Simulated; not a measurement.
# SiN₂H₆: molecular dynamics (part 1 of 2)

SiN₂H₆, computed with RKS r2SCAN-D4/6-31G*.

It belongs to a series of runs on one base structure; here: dynamics from the start. Figures and captions count atoms from 1; the log counts them from 0 in places.

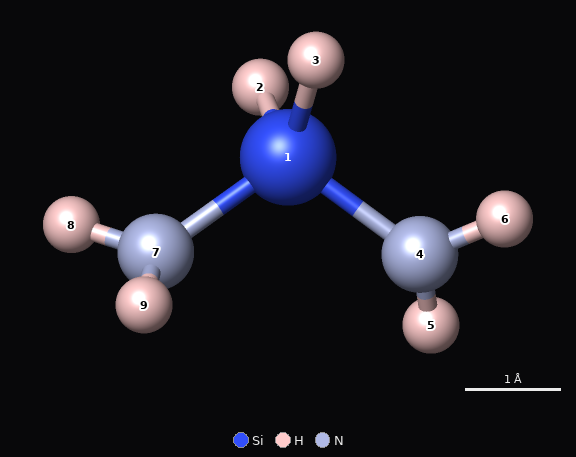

The input geometry (ball-and-stick view, seen at a tilt; atoms are numbered from 1 in the order of the input). Bond lengths as drawn: H–N 1.01 Å, H–Si 1.50 Å and N–Si 1.72 Å.

**Input file**
```yaml
crystal:
  periodic: [false, false, false]
  atoms:
    - { symbol: Si, position_ang: [-0.105669, 0.003272, -0.019844] }
    - { symbol: H, position_ang: [-0.196008, -0.12229, 1.469987] }
    - { symbol: H, position_ang: [1.344359, 0.137291, -0.370359] }
    - { symbol: "N", position_ang: [-0.812572, 1.384032, -0.772414] }
    - { symbol: H, position_ang: [-1.791172, 1.601175, -0.628403] }
    - { symbol: H, position_ang: [-0.262719, 2.221432, -0.913727] }
    - { symbol: "N", position_ang: [-0.958194, -1.388563, -0.574603] }
    - { symbol: H, position_ang: [-1.00029, -2.219419, 0.001086] }
    - { symbol: H, position_ang: [-0.983437, -1.61693, -1.560823] }
basis:
  gaussian: { orbitals: "6-31G*" }
hamiltonian:
  xc: r2scan
  dispersion: d4
md:
  timestep: 1.0
  n_steps: 150
  ensemble: nvt_nose_hoover
  temperature: 500.0
  initial_velocities: maxwell_boltzmann
  seed: 22785
  nose_hoover: { tau: 50.0, chain_length: 5 }
```

Hardware: 1 thread of Arm Neoverse V2, 24 GiB of memory available, shared host.

Launch command:
```bash
dft run input.yaml --threads 1 --pin off --max-ram 2048MiB --backend cpu --events-out ev --progress --plain --runs-dir out
```

**Log**
```
Engine: dft, aarch64-unknown-linux-gnu
Functional definition: r2SCAN
  parameter k0 = 0.174
  parameter k1 = 0.065
  parameter a1 = 4.9479
  exchange = r2scan_x(k0 = k0, k1 = k1, a1 = a1)
  correlation = r2scan_c
838 factors; their error is unknown
mean field evaluation 1: about -10942.5472 eV, gradient 7.5e1 eV
mean field evaluation 2: about -10921.6374 eV, gradient 1.2e2 eV
mean field evaluation 4: about -10953.4686 eV, gradient 2.4e0 eV
mean field evaluation 8: about -10953.4337 eV, gradient 3.4e-2 eV
mean field -10953.43374988 eV, -402.5312658041 hartree, gradient 3.2e-5 eV, S^2 0.000000; 0 other end points of the search recorded, 0 dependent functions left out
the calculation of the forces begins
reference -10953.43375835 eV, -402.5312661152 hartree; 17, 17 occupied and 44, 44 virtual orbitals, 838 factors
md step     0: t =     0.00 fs  T =   500.0 K  F+E_penalty+E_count = -10953.46646532 eV  E_kin = 0.452410 eV  conserved = -10953.01405532 eV  (25 SCF iters)
these checks for a lower state are left out or cut short: starts, cluster_reference, orbital_swaps, neighbouring_geometries, increment
838 factors; their error is unknown
mean field evaluation 16: about -10953.4514 eV, gradient 1.9e0 eV
mean field -10953.41479309 eV, -402.5305691547 hartree, gradient 1.9e-5 eV, S^2 0.000000; 0 other end points of the search recorded, 0 dependent functions left out
the calculation of the forces begins
reference -10953.41480157 eV, -402.5305694663 hartree; 17, 17 occupied and 44, 44 virtual orbitals, 838 factors
md step     1: t =     1.00 fs  T =   480.4 K  F+E_penalty+E_count = -10953.44746796 eV  E_kin = 0.434668 eV  conserved = -10953.01280145 eV  (27 SCF iters, 3 dispersion substeps)
[... from here on the SCF iterations and repeated set-up lines of each step are left out, up to the last step ...]
md step     2: t =     2.00 fs  T =   436.4 K  F+E_penalty+E_count = -10953.40592193 eV  E_kin = 0.394824 eV  conserved = -10953.01111644 eV  (27 SCF iters, 3 dispersion substeps)
md step     3: t =     3.00 fs  T =   392.9 K  F+E_penalty+E_count = -10953.36613137 eV  E_kin = 0.355471 eV  conserved = -10953.01073072 eV  (27 SCF iters, 3 dispersion substeps)
md step     4: t =     4.00 fs  T =   358.3 K  F+E_penalty+E_count = -10953.33523005 eV  E_kin = 0.324184 eV  conserved = -10953.01122226 eV  (27 SCF iters, 3 dispersion substeps)
md step     5: t =     5.00 fs  T =   327.3 K  F+E_penalty+E_count = -10953.30737312 eV  E_kin = 0.296120 eV  conserved = -10953.01159530 eV  (29 SCF iters, 3 dispersion substeps)
md step     6: t =     6.00 fs  T =   294.5 K  F+E_penalty+E_count = -10953.27760642 eV  E_kin = 0.266497 eV  conserved = -10953.01168043 eV  (29 SCF iters, 3 dispersion substeps)
md step     7: t =     7.00 fs  T =   258.2 K  F+E_penalty+E_count = -10953.24458134 eV  E_kin = 0.233654 eV  conserved = -10953.01178385 eV  (27 SCF iters, 3 dispersion substeps)
md step     8: t =     8.00 fs  T =   216.0 K  F+E_penalty+E_count = -10953.20623379 eV  E_kin = 0.195465 eV  conserved = -10953.01195402 eV  (29 SCF iters, 3 dispersion substeps)
md step     9: t =     9.00 fs  T =   165.5 K  F+E_penalty+E_count = -10953.15984649 eV  E_kin = 0.149748 eV  conserved = -10953.01162579 eV  (29 SCF iters, 3 dispersion substeps)
md step    10: t =    10.00 fs  T =   112.9 K  F+E_penalty+E_count = -10953.11074488 eV  E_kin = 0.102157 eV  conserved = -10953.01043264 eV  (29 SCF iters, 3 dispersion substeps)
md step    11: t =    11.00 fs  T =    76.7 K  F+E_penalty+E_count = -10953.07668062 eV  E_kin = 0.069356 eV  conserved = -10953.00943925 eV  (29 SCF iters, 3 dispersion substeps)
md step    12: t =    12.00 fs  T =    71.1 K  F+E_penalty+E_count = -10953.07195241 eV  E_kin = 0.064368 eV  conserved = -10953.00995637 eV  (29 SCF iters, 3 dispersion substeps)
md step    13: t =    13.00 fs  T =    89.1 K  F+E_penalty+E_count = -10953.08920669 eV  E_kin = 0.080625 eV  conserved = -10953.01128503 eV  (29 SCF iters, 3 dispersion substeps)
md step    14: t =    14.00 fs  T =   110.6 K  F+E_penalty+E_count = -10953.10887158 eV  E_kin = 0.100094 eV  conserved = -10953.01195685 eV  (29 SCF iters, 3 dispersion substeps)
md step    15: t =    15.00 fs  T =   124.4 K  F+E_penalty+E_count = -10953.12050634 eV  E_kin = 0.112599 eV  conserved = -10953.01171440 eV  (29 SCF iters, 3 dispersion substeps)
md step    16: t =    16.00 fs  T =   134.1 K  F+E_penalty+E_count = -10953.12784507 eV  E_kin = 0.121309 eV  conserved = -10953.01110708 eV  (29 SCF iters, 3 dispersion substeps)
md step    17: t =    17.00 fs  T =   149.8 K  F+E_penalty+E_count = -10953.14065420 eV  E_kin = 0.135509 eV  conserved = -10953.01063686 eV  (26 SCF iters, 3 dispersion substeps)
md step    18: t =    18.00 fs  T =   179.5 K  F+E_penalty+E_count = -10953.16633509 eV  E_kin = 0.162413 eV  conserved = -10953.01057055 eV  (29 SCF iters, 3 dispersion substeps)
md step    19: t =    19.00 fs  T =   224.5 K  F+E_penalty+E_count = -10953.20585794 eV  E_kin = 0.203171 eV  conserved = -10953.01085811 eV  (29 SCF iters, 3 dispersion substeps)
md step    20: t =    20.00 fs  T =   280.0 K  F+E_penalty+E_count = -10953.25459381 eV  E_kin = 0.253371 eV  conserved = -10953.01140656 eV  (29 SCF iters, 3 dispersion substeps)
md step    21: t =    21.00 fs  T =   335.4 K  F+E_penalty+E_count = -10953.30312668 eV  E_kin = 0.303454 eV  conserved = -10953.01242321 eV  (28 SCF iters, 3 dispersion substeps)
md step    22: t =    22.00 fs  T =   373.2 K  F+E_penalty+E_count = -10953.33523169 eV  E_kin = 0.337688 eV  conserved = -10953.01335255 eV  (29 SCF iters, 3 dispersion substeps)
md step    23: t =    23.00 fs  T =   379.3 K  F+E_penalty+E_count = -10953.33700857 eV  E_kin = 0.343201 eV  conserved = -10953.01295616 eV  (28 SCF iters, 3 dispersion substeps)
md step    24: t =    24.00 fs  T =   359.7 K  F+E_penalty+E_count = -10953.31433855 eV  E_kin = 0.325497 eV  conserved = -10953.01135497 eV  (28 SCF iters, 3 dispersion substeps)
md step    25: t =    25.00 fs  T =   339.4 K  F+E_penalty+E_count = -10953.29131141 eV  E_kin = 0.307124 eV  conserved = -10953.00997489 eV  (28 SCF iters, 3 dispersion substeps)
md step    26: t =    26.00 fs  T =   340.7 K  F+E_penalty+E_count = -10953.28907416 eV  E_kin = 0.308256 eV  conserved = -10953.00988731 eV  (29 SCF iters, 3 dispersion substeps)
md step    27: t =    27.00 fs  T =   365.5 K  F+E_penalty+E_count = -10953.30906192 eV  E_kin = 0.330734 eV  conserved = -10953.01090576 eV  (29 SCF iters, 3 dispersion substeps)
md step    28: t =    28.00 fs  T =   398.0 K  F+E_penalty+E_count = -10953.33551939 eV  E_kin = 0.360105 eV  conserved = -10953.01188085 eV  (29 SCF iters, 3 dispersion substeps)
md step    29: t =    29.00 fs  T =   421.3 K  F+E_penalty+E_count = -10953.35260306 eV  E_kin = 0.381201 eV  conserved = -10953.01212419 eV  (27 SCF iters, 3 dispersion substeps)
md step    30: t =    30.00 fs  T =   428.1 K  F+E_penalty+E_count = -10953.35450314 eV  E_kin = 0.387338 eV  conserved = -10953.01237232 eV  (27 SCF iters, 3 dispersion substeps)
md step    31: t =    31.00 fs  T =   412.8 K  F+E_penalty+E_count = -10953.33657006 eV  E_kin = 0.373487 eV  conserved = -10953.01279774 eV  (28 SCF iters, 3 dispersion substeps)
md step    32: t =    32.00 fs  T =   371.2 K  F+E_penalty+E_count = -10953.29392538 eV  E_kin = 0.335904 eV  conserved = -10953.01200933 eV  (27 SCF iters, 3 dispersion substeps)
md step    33: t =    33.00 fs  T =   317.2 K  F+E_penalty+E_count = -10953.23925615 eV  E_kin = 0.287034 eV  conserved = -10953.01004342 eV  (28 SCF iters, 3 dispersion substeps)
md step    34: t =    34.00 fs  T =   280.6 K  F+E_penalty+E_count = -10953.20158256 eV  E_kin = 0.253851 eV  conserved = -10953.00897259 eV  (28 SCF iters, 3 dispersion substeps)
md step    35: t =    35.00 fs  T =   277.8 K  F+E_penalty+E_count = -10953.19686873 eV  E_kin = 0.251397 eV  conserved = -10953.01000635 eV  (27 SCF iters, 3 dispersion substeps)
md step    36: t =    36.00 fs  T =   294.0 K  F+E_penalty+E_count = -10953.20995845 eV  E_kin = 0.266031 eV  conserved = -10953.01193746 eV  (26 SCF iters, 3 dispersion substeps)
md step    37: t =    37.00 fs  T =   299.1 K  F+E_penalty+E_count = -10953.21151298 eV  E_kin = 0.270607 eV  conserved = -10953.01262009 eV  (28 SCF iters, 3 dispersion substeps)
md step    38: t =    38.00 fs  T =   280.3 K  F+E_penalty+E_count = -10953.18965913 eV  E_kin = 0.253591 eV  conserved = -10953.01149257 eV  (28 SCF iters, 3 dispersion substeps)
md step    39: t =    39.00 fs  T =   251.3 K  F+E_penalty+E_count = -10953.15875371 eV  E_kin = 0.227339 eV  conserved = -10953.01033266 eV  (28 SCF iters, 3 dispersion substeps)
md step    40: t =    40.00 fs  T =   228.8 K  F+E_penalty+E_count = -10953.13525951 eV  E_kin = 0.207067 eV  conserved = -10953.01035541 eV  (28 SCF iters, 3 dispersion substeps)
md step    41: t =    41.00 fs  T =   215.7 K  F+E_penalty+E_count = -10953.12043825 eV  E_kin = 0.195156 eV  conserved = -10953.01053655 eV  (28 SCF iters, 3 dispersion substeps)
md step    42: t =    42.00 fs  T =   210.9 K  F+E_penalty+E_count = -10953.11267543 eV  E_kin = 0.190785 eV  conserved = -10953.01019600 eV  (28 SCF iters, 3 dispersion substeps)
md step    43: t =    43.00 fs  T =   219.1 K  F+E_penalty+E_count = -10953.11686241 eV  E_kin = 0.198229 eV  conserved = -10953.01009962 eV  (29 SCF iters, 3 dispersion substeps)
md step    44: t =    44.00 fs  T =   240.7 K  F+E_penalty+E_count = -10953.13385296 eV  E_kin = 0.217797 eV  conserved = -10953.01098450 eV  (29 SCF iters, 3 dispersion substeps)
md step    45: t =    45.00 fs  T =   261.4 K  F+E_penalty+E_count = -10953.14995366 eV  E_kin = 0.236512 eV  conserved = -10953.01223120 eV  (28 SCF iters, 3 dispersion substeps)
md step    46: t =    46.00 fs  T =   262.4 K  F+E_penalty+E_count = -10953.14665578 eV  E_kin = 0.237441 eV  conserved = -10953.01210319 eV  (28 SCF iters, 3 dispersion substeps)
md step    47: t =    47.00 fs  T =   246.5 K  F+E_penalty+E_count = -10953.12608250 eV  E_kin = 0.223006 eV  conserved = -10953.01000880 eV  (28 SCF iters, 3 dispersion substeps)
md step    48: t =    48.00 fs  T =   244.1 K  F+E_penalty+E_count = -10953.11826574 eV  E_kin = 0.220839 eV  conserved = -10953.00831631 eV  (28 SCF iters, 3 dispersion substeps)
md step    49: t =    49.00 fs  T =   280.0 K  F+E_penalty+E_count = -10953.14744342 eV  E_kin = 0.253305 eV  conserved = -10953.00931082 eV  (28 SCF iters, 3 dispersion substeps)
md step    50: t =    50.00 fs  T =   341.1 K  F+E_penalty+E_count = -10953.20005758 eV  E_kin = 0.308667 eV  conserved = -10953.01168009 eV  (28 SCF iters, 3 dispersion substeps)
md step    51: t =    51.00 fs  T =   392.8 K  F+E_penalty+E_count = -10953.24187657 eV  E_kin = 0.355418 eV  conserved = -10953.01280436 eV  (28 SCF iters, 3 dispersion substeps)
md step    52: t =    52.00 fs  T =   415.6 K  F+E_penalty+E_count = -10953.25521738 eV  E_kin = 0.376070 eV  conserved = -10953.01213624 eV  (28 SCF iters, 3 dispersion substeps)
md step    53: t =    53.00 fs  T =   416.7 K  F+E_penalty+E_count = -10953.24826814 eV  E_kin = 0.377048 eV  conserved = -10953.01099274 eV  (29 SCF iters, 3 dispersion substeps)
md step    54: t =    54.00 fs  T =   412.3 K  F+E_penalty+E_count = -10953.23700995 eV  E_kin = 0.373094 eV  conserved = -10953.01037863 eV  (29 SCF iters, 3 dispersion substeps)
md step    55: t =    55.00 fs  T =   412.7 K  F+E_penalty+E_count = -10953.23038930 eV  E_kin = 0.373446 eV  conserved = -10953.00998635 eV  (26 SCF iters, 3 dispersion substeps)
md step    56: t =    56.00 fs  T =   425.0 K  F+E_penalty+E_count = -10953.23417562 eV  E_kin = 0.384569 eV  conserved = -10953.00924142 eV  (29 SCF iters, 3 dispersion substeps)
md step    57: t =    57.00 fs  T =   459.6 K  F+E_penalty+E_count = -10953.25833236 eV  E_kin = 0.415853 eV  conserved = -10953.00895955 eV  (29 SCF iters, 3 dispersion substeps)
md step    58: t =    58.00 fs  T =   518.3 K  F+E_penalty+E_count = -10953.30540064 eV  E_kin = 0.468929 eV  conserved = -10953.01035676 eV  (29 SCF iters, 3 dispersion substeps)
md step    59: t =    59.00 fs  T =   578.7 K  F+E_penalty+E_count = -10953.35417102 eV  E_kin = 0.523580 eV  conserved = -10953.01254812 eV  (29 SCF iters, 3 dispersion substeps)
md step    60: t =    60.00 fs  T =   606.8 K  F+E_penalty+E_count = -10953.37211374 eV  E_kin = 0.549086 eV  conserved = -10953.01340389 eV  (29 SCF iters, 3 dispersion substeps)
md step    61: t =    61.00 fs  T =   588.4 K  F+E_penalty+E_count = -10953.34599134 eV  E_kin = 0.532377 eV  conserved = -10953.01214270 eV  (29 SCF iters, 3 dispersion substeps)
md step    62: t =    62.00 fs  T =   541.2 K  F+E_penalty+E_count = -10953.29373137 eV  E_kin = 0.489665 eV  conserved = -10953.00999143 eV  (29 SCF iters, 3 dispersion substeps)
md step    63: t =    63.00 fs  T =   496.9 K  F+E_penalty+E_count = -10953.24615003 eV  E_kin = 0.449647 eV  conserved = -10953.00896951 eV  (28 SCF iters, 3 dispersion substeps)
md step    64: t =    64.00 fs  T =   470.6 K  F+E_penalty+E_count = -10953.21729144 eV  E_kin = 0.425797 eV  conserved = -10953.00984506 eV  (29 SCF iters, 3 dispersion substeps)
md step    65: t =    65.00 fs  T =   449.8 K  F+E_penalty+E_count = -10953.19425737 eV  E_kin = 0.406954 eV  conserved = -10953.01106790 eV  (29 SCF iters, 3 dispersion substeps)
md step    66: t =    66.00 fs  T =   416.7 K  F+E_penalty+E_count = -10953.15932101 eV  E_kin = 0.377010 eV  conserved = -10953.01101175 eV  (29 SCF iters, 3 dispersion substeps)
md step    67: t =    67.00 fs  T =   370.1 K  F+E_penalty+E_count = -10953.11222202 eV  E_kin = 0.334898 eV  conserved = -10953.01038121 eV  (30 SCF iters, 3 dispersion substeps)
md step    68: t =    68.00 fs  T =   318.0 K  F+E_penalty+E_count = -10953.06119296 eV  E_kin = 0.287696 eV  conserved = -10953.01027299 eV  (29 SCF iters, 3 dispersion substeps)
md step    69: t =    69.00 fs  T =   263.2 K  F+E_penalty+E_count = -10953.00830622 eV  E_kin = 0.238132 eV  conserved = -10953.01003541 eV  (30 SCF iters, 3 dispersion substeps)
md step    70: t =    70.00 fs  T =   211.4 K  F+E_penalty+E_count = -10952.95786455 eV  E_kin = 0.191259 eV  conserved = -10953.00895672 eV  (30 SCF iters, 3 dispersion substeps)
md step    71: t =    71.00 fs  T =   179.6 K  F+E_penalty+E_count = -10952.92598928 eV  E_kin = 0.162463 eV  conserved = -10953.00791595 eV  (30 SCF iters, 3 dispersion substeps)
md step    72: t =    72.00 fs  T =   183.6 K  F+E_penalty+E_count = -10952.92801789 eV  E_kin = 0.166090 eV  conserved = -10953.00820518 eV  (30 SCF iters, 3 dispersion substeps)
md step    73: t =    73.00 fs  T =   218.5 K  F+E_penalty+E_count = -10952.95924494 eV  E_kin = 0.197702 eV  conserved = -10953.00990032 eV  (27 SCF iters, 3 dispersion substeps)
md step    74: t =    74.00 fs  T =   257.5 K  F+E_penalty+E_count = -10952.99377637 eV  E_kin = 0.232980 eV  conserved = -10953.01159231 eV  (30 SCF iters, 3 dispersion substeps)
md step    75: t =    75.00 fs  T =   274.3 K  F+E_penalty+E_count = -10953.00625955 eV  E_kin = 0.248190 eV  conserved = -10953.01154981 eV  (29 SCF iters, 3 dispersion substeps)
md step    76: t =    76.00 fs  T =   269.6 K  F+E_penalty+E_count = -10952.99751563 eV  E_kin = 0.243902 eV  conserved = -10953.00978950 eV  (29 SCF iters, 3 dispersion substeps)
md step    77: t =    77.00 fs  T =   270.0 K  F+E_penalty+E_count = -10952.99376832 eV  E_kin = 0.244291 eV  conserved = -10953.00827913 eV  (28 SCF iters, 3 dispersion substeps)
md step    78: t =    78.00 fs  T =   299.9 K  F+E_penalty+E_count = -10953.01811728 eV  E_kin = 0.271318 eV  conserved = -10953.00832192 eV  (28 SCF iters, 3 dispersion substeps)
md step    79: t =    79.00 fs  T =   360.6 K  F+E_penalty+E_count = -10953.07109231 eV  E_kin = 0.326264 eV  conserved = -10953.00943001 eV  (28 SCF iters, 3 dispersion substeps)
md step    80: t =    80.00 fs  T =   435.8 K  F+E_penalty+E_count = -10953.13684621 eV  E_kin = 0.394346 eV  conserved = -10953.01069491 eV  (29 SCF iters, 3 dispersion substeps)
md step    81: t =    81.00 fs  T =   505.2 K  F+E_penalty+E_count = -10953.19640017 eV  E_kin = 0.457076 eV  conserved = -10953.01158281 eV  (29 SCF iters, 3 dispersion substeps)
md step    82: t =    82.00 fs  T =   552.2 K  F+E_penalty+E_count = -10953.23505461 eV  E_kin = 0.499652 eV  conserved = -10953.01198616 eV  (29 SCF iters, 3 dispersion substeps)
md step    83: t =    83.00 fs  T =   567.5 K  F+E_penalty+E_count = -10953.24436601 eV  E_kin = 0.513490 eV  conserved = -10953.01175996 eV  (29 SCF iters, 3 dispersion substeps)
md step    84: t =    84.00 fs  T =   552.9 K  F+E_penalty+E_count = -10953.22579733 eV  E_kin = 0.500282 eV  conserved = -10953.01042877 eV  (28 SCF iters, 3 dispersion substeps)
md step    85: t =    85.00 fs  T =   528.4 K  F+E_penalty+E_count = -10953.19783586 eV  E_kin = 0.478065 eV  conserved = -10953.00832960 eV  (28 SCF iters, 3 dispersion substeps)
md step    86: t =    86.00 fs  T =   524.5 K  F+E_penalty+E_count = -10953.18996810 eV  E_kin = 0.474538 eV  conserved = -10953.00733115 eV  (27 SCF iters, 3 dispersion substeps)
md step    87: t =    87.00 fs  T =   555.2 K  F+E_penalty+E_count = -10953.21579891 eV  E_kin = 0.502342 eV  conserved = -10953.00858640 eV  (28 SCF iters, 3 dispersion substeps)
md step    88: t =    88.00 fs  T =   602.9 K  F+E_penalty+E_count = -10953.25760562 eV  E_kin = 0.545530 eV  conserved = -10953.01044704 eV  (28 SCF iters, 3 dispersion substeps)
md step    89: t =    89.00 fs  T =   640.3 K  F+E_penalty+E_count = -10953.28884838 eV  E_kin = 0.579324 eV  conserved = -10953.01111741 eV  (28 SCF iters, 3 dispersion substeps)
md step    90: t =    90.00 fs  T =   655.4 K  F+E_penalty+E_count = -10953.29934275 eV  E_kin = 0.593003 eV  conserved = -10953.01100346 eV  (28 SCF iters, 3 dispersion substeps)
md step    91: t =    91.00 fs  T =   649.4 K  F+E_penalty+E_count = -10953.29095458 eV  E_kin = 0.587623 eV  conserved = -10953.01080431 eV  (27 SCF iters, 3 dispersion substeps)
md step    92: t =    92.00 fs  T =   626.7 K  F+E_penalty+E_count = -10953.26726692 eV  E_kin = 0.567009 eV  conserved = -10953.01022180 eV  (28 SCF iters, 3 dispersion substeps)
md step    93: t =    93.00 fs  T =   596.4 K  F+E_penalty+E_count = -10953.23660644 eV  E_kin = 0.539667 eV  conserved = -10953.00907739 eV  (26 SCF iters, 3 dispersion substeps)
md step    94: t =    94.00 fs  T =   575.3 K  F+E_penalty+E_count = -10953.21474568 eV  E_kin = 0.520547 eV  conserved = -10953.00824958 eV  (28 SCF iters, 3 dispersion substeps)
md step    95: t =    95.00 fs  T =   574.3 K  F+E_penalty+E_count = -10953.21286300 eV  E_kin = 0.519662 eV  conserved = -10953.00898905 eV  (28 SCF iters, 3 dispersion substeps)
md step    96: t =    96.00 fs  T =   580.9 K  F+E_penalty+E_count = -10953.21943112 eV  E_kin = 0.525649 eV  conserved = -10953.01118596 eV  (27 SCF iters, 3 dispersion substeps)
md step    97: t =    97.00 fs  T =   562.9 K  F+E_penalty+E_count = -10953.20275062 eV  E_kin = 0.509291 eV  conserved = -10953.01234085 eV  (28 SCF iters, 3 dispersion substeps)
md step    98: t =    98.00 fs  T =   503.8 K  F+E_penalty+E_count = -10953.14652201 eV  E_kin = 0.455840 eV  conserved = -10953.01084905 eV  (28 SCF iters, 3 dispersion substeps)
md step    99: t =    99.00 fs  T =   426.0 K  F+E_penalty+E_count = -10953.07270788 eV  E_kin = 0.385462 eV  conserved = -10953.00849486 eV  (28 SCF iters, 3 dispersion substeps)
md step   100: t =   100.00 fs  T =   366.4 K  F+E_penalty+E_count = -10953.01694591 eV  E_kin = 0.331570 eV  conserved = -10953.00755645 eV  (28 SCF iters, 3 dispersion substeps)
md step   101: t =   101.00 fs  T =   341.5 K  F+E_penalty+E_count = -10952.99431449 eV  E_kin = 0.309028 eV  conserved = -10953.00833927 eV  (27 SCF iters, 3 dispersion substeps)
md step   102: t =   102.00 fs  T =   340.2 K  F+E_penalty+E_count = -10952.99340253 eV  E_kin = 0.307788 eV  conserved = -10953.00955949 eV  (28 SCF iters, 3 dispersion substeps)
md step   103: t =   103.00 fs  T =   342.7 K  F+E_penalty+E_count = -10952.99523188 eV  E_kin = 0.310109 eV  conserved = -10953.01001484 eV  (29 SCF iters, 3 dispersion substeps)
md step   104: t =   104.00 fs  T =   339.5 K  F+E_penalty+E_count = -10952.99131519 eV  E_kin = 0.307168 eV  conserved = -10953.01003806 eV  (28 SCF iters, 3 dispersion substeps)
```

Timing: the r2SCAN-D4/6-31G* dynamics run behind this (9 atoms in its input) took 7.2 min of wall time on one thread of Arm Neoverse V2. The machine was shared with other jobs. The program was a development build.
